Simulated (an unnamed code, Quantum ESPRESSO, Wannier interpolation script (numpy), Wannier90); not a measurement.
# free-standing square V monolayer, spacing 3.216 A: anomalous Hall and Nernst conductivities from Wannier functions, part 2 of 2

Wanted: a Wannier model of free-standing square V monolayer, spacing 3.216 A with spin–orbit coupling, checked against the run, and its Hall response.

Quantum ESPRESSO and Wannier90; PBE, plane waves, spinors with spin–orbit coupling; Wannier interpolation.

So far. Step 2 (Self-consistent run): The run ends ferromagnetic, in the typed pattern.

**7. Check of the interpolation**

Level of this step: PBE plane-wave DFT on spinors with spin-orbit coupling, PseudoDojo norm-conserving fully relativistic potentials; Wannier interpolation (Wannier90).

Before any sum the model is held against the path.

File w.win:

```
(the same file with)
geninterp = true
```

On the command line:

```
OMP_NUM_THREADS=1 postw90.x w > geninterp.out
```

Output:

```text
[excerpt: banners, tables of k-points and intermediate centres left out]
                                    SYSTEM
                                    ------
                              Lattice Vectors (Ang)
                    a_1     3.216000   0.000000   0.000000
                    a_2     0.000000   3.216000   0.000000
                    a_3     0.000000   0.000000  14.000000
                   Unit Cell Volume:     144.79718  (Ang^3)
                        Reciprocal-Space Vectors (Ang^-1)
                    b_1     1.953727   0.000000   0.000000
                    b_2     0.000000   1.953727   0.000000
                    b_3     0.000000   0.000000   0.448799
 *----------------------------------------------------------------------------*
 |   Site       Fractional Coordinate          Cartesian Coordinate (Ang)     |
 +----------------------------------------------------------------------------+
 | v    1   0.00000   0.00000   0.50000   |    0.00000   0.00000   7.00000    |
 *----------------------------------------------------------------------------*
 *-------------------------------- POSTW90 -----------------------------------*
 |  Number of Wannier Functions               :                18             |
 |  Number of electrons per state             :                 1             |
 |  Scissor shift applied to conduction bands :             0.000             |
 |  Number of valence bands                   :       not defined             |
 |  Fermi energy (eV)                         :             0.000             |
 |  Output verbosity (1=low, 5=high)          :                 1             |
 |  Timing Level (1=low, 5=high)              :                 1             |
 |  Optimisation (0=memory, 3=speed)          :                 3             |
[... cut ...]
 *----------------------------------------------------------------------------*
 *----------------------------------------------------------------------------*
 *------------------------Generic Band Interpolation--------------------------*
 |  Compute Properties at given k-points      :                 T             |
 |  Calculate band gradients                  :                 F             |
 |  Write data into a single file             :                 T             |
 *----------------------------------------------------------------------------*
 *---------------------------------- K-MESH ----------------------------------*
 +----------------------------------------------------------------------------+
 |                    Distance to Nearest-Neighbour Shells                    |
 |                    ------------------------------------                    |
 |          Shell             Distance (Ang^-1)          Multiplicity         |
 |          -----             -----------------          ------------         |
 +----------------------------------------------------------------------------+
 | The b-vectors are chosen automatically                                     |
 | The following shells are used:                       1,  2                 |
 +----------------------------------------------------------------------------+
 |                        Shell   # Nearest-Neighbours                        |
 |                        -----   --------------------                        |
 |                          1               2                                 |
 |                          2               4                                 |
 +----------------------------------------------------------------------------+
 | Completeness relation is fully satisfied [Eq. (B1), PRB 56, 12847 (1997)]  |
 +----------------------------------------------------------------------------+
 |                  b_k Vectors (Ang^-1) and Weights (Ang^2)                  |
 |                  ----------------------------------------                  |
 |            No.         b_k(x)      b_k(y)      b_k(z)        w_b           |
 |            ---        --------------------------------     --------        |
 +----------------------------------------------------------------------------+
 |                           b_k Directions (Ang^-1)                          |
 |                           -----------------------                          |
 |            No.           x           y           z                         |
 |            ---        --------------------------------                     |
 +----------------------------------------------------------------------------+
 Reading restart information from file w.chk :
 written on   at 20:39:29 ... done
 *---------------------------------------------------------------------------*
 |                      Generic Band Interpolation routines                  |
 *---------------------------------------------------------------------------*
 |                                All done.                                  |
 *---------------------------------------------------------------------------*
 All done: postw90 exiting
```

Wannier model against the run's bands. Electronic bands along the path, in eV, zero at the Fermi level; # counts the bands kept:

```
point     #2     #3     #4    #5    #6    #7    #8    #9
    Γ  -2.28  -1.49  -0.70  0.22  0.25  0.44  0.48  1.24
    X  -0.96  -0.28  -0.15  0.08  0.32  0.55  1.43  1.64
    M  -0.61  -0.58  -0.03  0.62  0.80  2.22  2.24  3.17
    Γ  -2.28  -1.49  -0.70  0.22  0.25  0.44  0.48  1.24
```

The same for DFT:

```
point     #2     #3     #4    #5    #6    #7    #8    #9
    Γ  -2.28  -1.49  -0.70  0.22  0.25  0.44  0.48  1.24
    X  -0.96  -0.28  -0.15  0.08  0.32  0.55  1.43  1.64
    M  -0.61  -0.58  -0.03  0.62  0.80  2.22  2.24  3.13
    Γ  -2.28  -1.49  -0.70  0.22  0.25  0.44  0.48  1.24
```

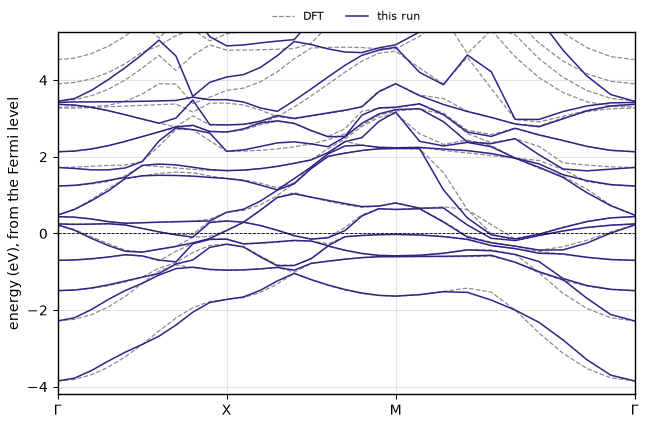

Electronic bands along the path; dashed: DFT.

Numbers from this step:

* miss along the path near the Fermi energy, r.m.s.: 0.0493 eV
* miss along the path near the Fermi energy, largest: 0.4412 eV

**8. Hall conductivity by postw90**

postw90 sums the same curvature point by point at zero temperature, here on a coarse mesh as a check of size and sign.

File w.win:

```
(the same file with)
berry = true
berry_task = ahc
berry_kmesh = 48 48 1
berry_curv_adpt_kmesh = 5
berry_curv_adpt_kmesh_thresh = 50
fermi_energy_min = -2.8221
fermi_energy_max = -0.8221
fermi_energy_step = 0.1
```

On the command line:

```
OMP_NUM_THREADS=1 mpirun -n 2 postw90.x w > ahc.out
```

Output:

```text
[excerpt: banners, tables of k-points and intermediate centres left out]
                                    SYSTEM
                                    ------
                              Lattice Vectors (Ang)
                    a_1     3.216000   0.000000   0.000000
                    a_2     0.000000   3.216000   0.000000
                    a_3     0.000000   0.000000  14.000000
                   Unit Cell Volume:     144.79718  (Ang^3)
                        Reciprocal-Space Vectors (Ang^-1)
                    b_1     1.953727   0.000000   0.000000
                    b_2     0.000000   1.953727   0.000000
                    b_3     0.000000   0.000000   0.448799
 *----------------------------------------------------------------------------*
 |   Site       Fractional Coordinate          Cartesian Coordinate (Ang)     |
 +----------------------------------------------------------------------------+
 | v    1   0.00000   0.00000   0.50000   |    0.00000   0.00000   7.00000    |
 *----------------------------------------------------------------------------*
 *-------------------------------- POSTW90 -----------------------------------*
 |  Number of Wannier Functions               :                18             |
 |  Number of electrons per state             :                 1             |
 |  Scissor shift applied to conduction bands :             0.000             |
 |  Number of valence bands                   :       not defined             |
 |  Fermi energy     :      21 steps from   -2.822 to   -0.822 eV             |
 |  Output verbosity (1=low, 5=high)          :                 1             |
 |  Timing Level (1=low, 5=high)              :                 1             |
 |  Optimisation (0=memory, 3=speed)          :                 3             |
[... cut ...]
 ==========     0.0000    -0.0000  -118.7486
 Fermi energy (ev):   -1.8221
  Points triggering refinement:    8( 0.35%)
 AHC (S/cm)       x          y          z
 ==========     0.0000    -0.0000   -64.0424
 Fermi energy (ev):   -1.7221
  Points triggering refinement:    0( 0.00%)
 AHC (S/cm)       x          y          z
 ==========     0.0000    -0.0000   -55.7587
 Fermi energy (ev):   -1.6221
  Points triggering refinement:    8( 0.35%)
 AHC (S/cm)       x          y          z
 ==========     0.0000    -0.0000  -182.7812
 Fermi energy (ev):   -1.5221
  Points triggering refinement:    0( 0.00%)
 AHC (S/cm)       x          y          z
 ==========     0.0000     0.0000   -18.7483
 Fermi energy (ev):   -1.4221
  Points triggering refinement:    0( 0.00%)
 AHC (S/cm)       x          y          z
 ==========     0.0000     0.0000   -17.1466
 Fermi energy (ev):   -1.3221
  Points triggering refinement:    0( 0.00%)
 AHC (S/cm)       x          y          z
 ==========     0.0000     0.0000   -16.3590
 Fermi energy (ev):   -1.2221
  Points triggering refinement:    0( 0.00%)
 AHC (S/cm)       x          y          z
 ==========     0.0000    -0.0000   -19.3586
 Fermi energy (ev):   -1.1221
  Points triggering refinement:    0( 0.00%)
 AHC (S/cm)       x          y          z
 ==========     0.0000    -0.0000   -18.5075
 Fermi energy (ev):   -1.0221
  Points triggering refinement:    0( 0.00%)
 AHC (S/cm)       x          y          z
 ==========     0.0000    -0.0000   -19.3409
 Fermi energy (ev):   -0.9221
  Points triggering refinement:    0( 0.00%)
 AHC (S/cm)       x          y          z
 ==========     0.0000    -0.0000   -19.8315
 Fermi energy (ev):   -0.8221
  Points triggering refinement:    0( 0.00%)
 AHC (S/cm)       x          y          z
 ==========     0.0000    -0.0000   -27.1546
 All done: postw90 exiting
```

T = 0 K, mesh [48, 48, 1]. The anomalous Hall conductivity, xy by shift of the Fermi energy, zero at the Fermi energy typed for the model:

```
shift of the Fermi energy (eV)  anomalous Hall conductivity, xy (e²/h)
                        -1.000                                    1.98
                        -0.900                                   0.215
                        -0.800                                   0.088
                        -0.700                                   0.055
                        -0.600                                   0.807
                        -0.500                                   0.222
                        -0.400                                   0.121
                        -0.300                                   0.162
                        -0.200                                  -0.148
                        -0.100                                  -0.429
                         0.000                                  -0.231
                         0.100                                  -0.202
                         0.200                                  -0.661
                         0.300                                  -0.068
                         0.400                                  -0.062
                         0.500                                  -0.059
                         0.600                                   -0.07
                         0.700                                  -0.067
                         0.800                                   -0.07
                         0.900                                  -0.072
                         1.000                                  -0.098
```

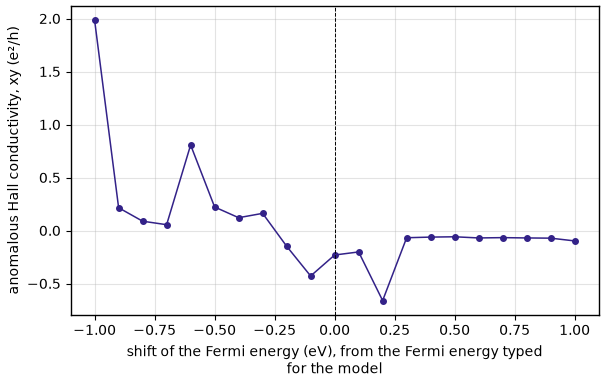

Anomalous Hall conductivity, xy, plotted against shift of the Fermi energy.

The scan is centred on the Fermi energy typed for the model. At zero temperature and on this coarse mesh it is a rough check.

**9. Interpolation on dense meshes**

Now the model is summed over the zone. Several meshes show the convergence; the finer ones use the symmetry of the state to skip equivalent points.

A script takes Wannier90's subspace and gauge as they are, with no iterations of its own, and reads the exact spin matrices. Pairs of states closer than 0.02 eV are damped in the spin and orbital sums (the key broadening serves the optics alone). Meshes are rounded to multiples of the Wannier mesh, and the results are averaged over the point group, which imposes its zeros and equalities. The cell holds 14.0 Å along the normal, vacuum included. Logs give S/cm of that cell; tables and results give the sheet's conductance, and components with a current or field along the normal have no meaning. The axis is that of the majority spin, which the programs print as a positive magnetization.

File berry.in:

```
seed = w
model = wannier90
reduce_mesh = true
fermi_energy = -1.82211
temperature = 300
threads = 2
electrons = 5
moments = 0.000 0.000 3.370
meshes = 52 52 1  108 108 1  164 164 1
outer_window = -5.87 19.81
frozen_window = -5.87 1.18
broadening = 0.2
plane = -0.5 -0.5 -0.0  1 0 0  0 1 0
plane_points = 61
node_window = 0.2
node_mesh = 14
```

On the command line:

```
python berry.py berry.in
```

Output:

```text
Wannier interpolation of Berry-phase quantities

 bands 81, functions 18, k-points 16 (4 4 1), neighbours 6
 states in the outer window: 65 to 80; frozen: 8 to 13
 subspace: Omega_I = 20.5017 A^2 [...]; least singular value of the projections 2.41e-01; [...]; share on the trial orbitals 0.9652
 total spread 33.2522 A^2
   n      centre (A)                     spread (A^2)
   1    0.0000    0.0000    7.0000     2.4748
   2    0.0000    0.0000    7.0000     2.5505
   3    0.0000    0.0000    7.0000     4.0920
   4    0.0000    0.0000    7.0000     3.2392
   5    0.0000    0.0000    7.0000     2.7147
   6    0.0000    0.0000    7.0000     2.9223
[...]
sums are averaged over 16 operations of the point group (8 with time reversal)
 Fermi level of the model for 5 electrons at 300 K: -1.8546 eV (-33 meV from the typed one)
 model ready after 1 s

 anomalous Hall conductivity at the Fermi level (S/cm)
   mesh            T = 0: yz          zx          xy    |  T: yz          zx          xy       seconds   points summed
   52   52    1          0.0         0.0       -86.3  |         0.0         0.0      -102.0       1.0      2704
  108  108    1          0.0         0.0       -60.1  |         0.0         0.0       -98.9       0.6      1680
  164  164    1          0.0         0.0       -63.9  |         0.0         0.0       -94.6       1.3      3696
 mesh 52 52 1: spin Hall z:xy x:yz y:zx      35.8       0.0       5.2; orbital     294.0     -54.9      31.5; Nernst   0.000   0.000  -1.117
 mesh 108 108 1: spin Hall z:xy x:yz y:zx      36.1       0.0       3.9; orbital     288.9     -54.9      29.5; Nernst   0.000   0.000  -0.960
 mesh 164 164 1: spin Hall z:xy x:yz y:zx      35.5       0.0       3.4; orbital     288.7     -54.9      26.0; Nernst   0.000   0.000  -0.869
 largest part removed by the averaging on the shifted mesh 52 52 1 (noise of model and mesh): ahc 0, shc 2, ohc 10

 at the Fermi level, T = 300 K: states below 5.000, density of states 4.349 /eV a cell
 anomalous Nernst conductivity yz zx xy (A/(m K)):     0.000     0.000    -0.869
 plasma energies xx yy zz (eV):    2.923    2.923    0.000
 spin moment of the model (muB):    0.000    0.000    3.923
 orbital moment about the atoms (muB):   0.0000   0.0000  -0.0683
 spin Hall conductivity ((hbar/e) S/cm); rows current, columns field
   x         0.0        0.0        0.0
             0.0        0.0        0.0
             0.0       -3.4        0.0
   y         0.0        0.0        0.0
             0.0        0.0        0.0
             3.4        0.0        0.0
   z         0.0       35.5        0.0
           -35.5        0.0        0.0
             0.0        0.0        0.0
 orbital (atom-centred) Hall conductivity ((hbar/e) S/cm); rows current, columns field
   x         0.0        0.0        0.0
             0.0        0.0      -54.9
             0.0      -26.0        0.0
   y         0.0        0.0       54.9
             0.0        0.0        0.0
            26.0        0.0        0.0
   z         0.0      288.7        0.0
          -288.7        0.0        0.0
             0.0        0.0        0.0
[...]
curvature map on 61 x 61 points: largest |Omega| x y z (A^2)        0.0        0.0       28.9

 touching points of neighbouring bands within 0.2 eV: 20 found (0 s; the search isn't exhaustive)
    k (fractional)              lower band  E-EF (eV)  Chern number
  -0.2761  -0.2025   0.0000        6      -0.079 line or unresolved
  -0.2025  -0.2761   0.0000        6      -0.079 line or unresolved
  -0.2736   0.2972   0.0000        6      -0.115 line or unresolved
   0.2972  -0.2736   0.0000        6      -0.115 line or unresolved
   0.2292   0.1585   0.0000        6       0.033 line or unresolved
   0.1585   0.2292   0.0000        6       0.033 line or unresolved
  -0.1235   0.2150   0.0000        6       0.113 line or unresolved
   0.2150  -0.1235   0.0000        6       0.113 line or unresolved
   0.1007  -0.2063   0.0000        6       0.163 line or unresolved
  -0.2063   0.1007   0.0000        6       0.163 line or unresolved
   0.2183   0.3617   0.0000        6       0.091 line or unresolved
   0.3617   0.2184   0.0000        6       0.091 line or unresolved
  -0.2164  -0.1273   0.0000        6       0.105 line or unresolved
  -0.1273  -0.2164   0.0000        6       0.105 line or unresolved
  -0.4885   0.2355   0.0000        4      -0.127 line or unresolved
   0.2355  -0.4885   0.0000        4      -0.127 line or unresolved
  -0.0680  -0.4121   0.0000        5       0.037 line or unresolved
  -0.4121  -0.0680   0.0000        5       0.037 line or unresolved
  -0.2366  -0.4624   0.0000        4      -0.132 line or unresolved
  -0.4624  -0.2366   0.0000        4      -0.132 line or unresolved

 done after 5 s
```

The job ended after 5.3 s (2 threads; peak memory 0.11 GiB; 8.2 s of CPU time).

The model misses the run's bands near the Fermi energy by more than 50 meV r.m.s. or 400 meV, so its sums are not taken as properties.

Read from the output:

```yaml
least_singular_value_of_the_projections: 0.2414
miss_along_the_path_near_the_fermi_energy_r_m_s: 0.0493 eV
miss_along_the_path_near_the_fermi_energy_largest: 0.4412 eV
```

**10. Results**

```yaml
hall_conductivities: none obtained
```

What this shows: No Hall value is taken from this chain: the model missed its limits, as told above.

[Logs and program files are shortened in this print: banners, set-up blocks, solver, clock and traceback lines can be left out without a mark of their own.]

[Logs are printed without paths, hosts, clocks, repeated set-up lines and the standing remarks that a program may print on its own settings, such as how far it seeks lower states.]

[Hosts, paths, dates, database ids (printed as entryN), source tags and the programs' standing remarks are cut or masked in the printed files.]

[Where a cell is said to come from a database of computed structures, the database is the Materials Project.]

[Lattice constants of own cells that a recipe calls measured were typed without a cited source.]

[This study's Quantum ESPRESSO runs used version 7.5.]
